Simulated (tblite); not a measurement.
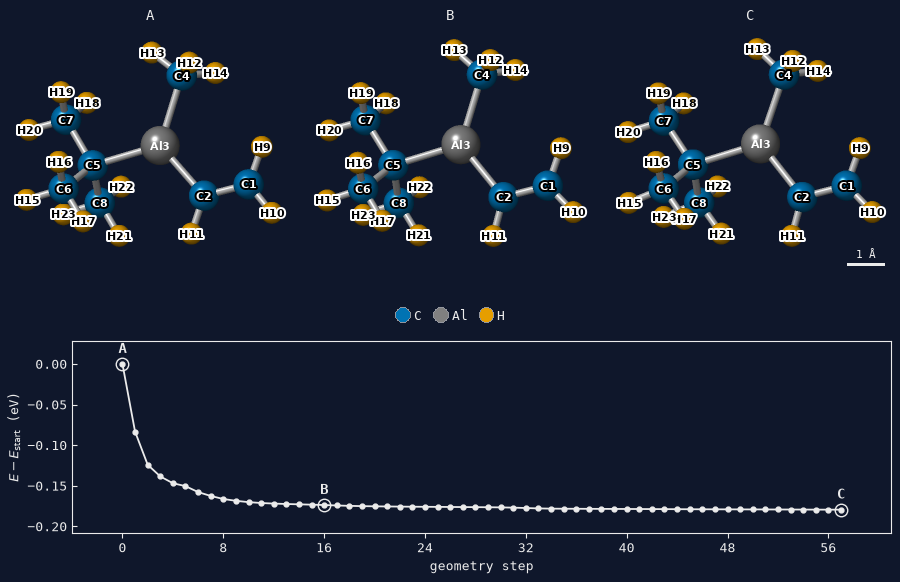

Frames of a relaxation of C7H15Al, marked on the history of the run. A ball-and-stick model, seen from a free direction.

Computed with GFN2-xTB geometry optimisation, gas phase (tblite 0.8.0). 

**What happens along the run?**

The atom that moves furthest after the best rigid fit is H13 (0.18 Å). By element the largest moves are H 0.18 Å, C 0.08 Å, Al 0.05 Å. Near-neighbour distances that change, for instance: C6–H16 1.126 → 1.091 Å, C7–H19 1.120 → 1.091 Å, C2–Al3 1.959 → 1.987 Å, C4–H12 1.114 → 1.096 Å. Among the angles between lasting bonds that change: Al3–C2–H11 118.7° → 124.9°, H9–C1–H10 119.6° → 115.0°, H13–C4–H14 111.0° → 106.7°. The energy falls by 0.179 eV in 57 geometry steps. From step 0 to 16: H13 moves most (0.10 Å), energy −0.174 eV. From step 16 to 57: H atoms move most (0.09 Å), energy −0.006 eV.

| step | E − E(0), eV |
| --- | --- |
| 0 | 0.0000 |
| 1 | -0.0833 |
| 2 | -0.1240 |
| 3 | -0.1384 |
| 4 | -0.1468 |
| 5 | -0.1503 |
| 6 | -0.1577 |
| 7 | -0.1624 |
| 8 | -0.1662 |
| 9 | -0.1684 |
| 10 | -0.1700 |
| 12 | -0.1718 |
| 15 | -0.1732 |
| 17 | -0.1741 |
| 20 | -0.1752 |
| 22 | -0.1756 |
| 25 | -0.1759 |
| 27 | -0.1761 |
| 30 | -0.1765 |
| 32 | -0.1773 |
| 35 | -0.1782 |
| 37 | -0.1783 |
| 40 | -0.1785 |
| 42 | -0.1786 |
| 45 | -0.1788 |
| 47 | -0.1789 |
| 50 | -0.1790 |
| 52 | -0.1791 |
| 55 | -0.1793 |
| 57 | -0.1793 |

The GFN2-xTB geometry optimisation behind this (23 atoms in its input) took 0.82 s (wall time) on one thread of Arm Neoverse N1, with a peak memory of 0.18 GiB. The host was shared with other jobs, which can slow a run.
